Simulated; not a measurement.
# Where in k electrons pass: Pt(100) / 2 x (2 Rh(100), 2 Pt(100)) / Pt(100)

Electrons pass Pt(100) / 2 x (2 Rh(100), 2 Pt(100)) / Pt(100) along the stacking direction (PBE). Each point is one wave vector in the plane, which is kept on the way through; one spin is counted, at 0.01 eV from the Fermi level. The mesh has 26 × 26 points. All parts share one lattice in the plane, so those that would have another are stretched or squeezed there. The atoms stand where they were built, without relaxation. Spin–orbit coupling is left out.

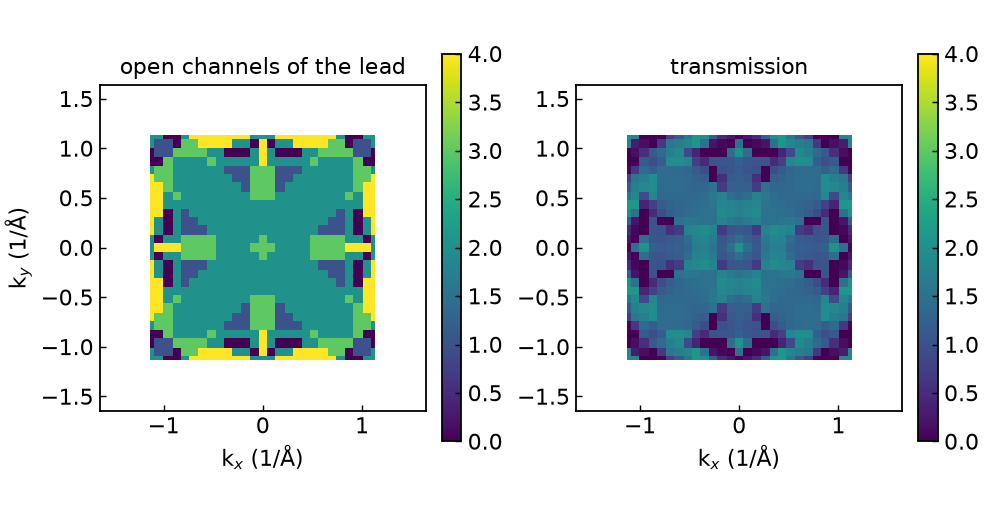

Averaged over the zone the lead offers 2.14 channels a cell and 1.2 pass, 54 %. Over 7 % of the zone the lead has no channel at this energy, so nothing can pass there.

Values given without a source come from calculations.

Run time: 2.5 min on 4 threads of Arm Neoverse V2, shared host (SCF and transmission, PBE, Pt5Rh2, 14 atoms, k-mesh 13×13×1, cutoff 420 eV).
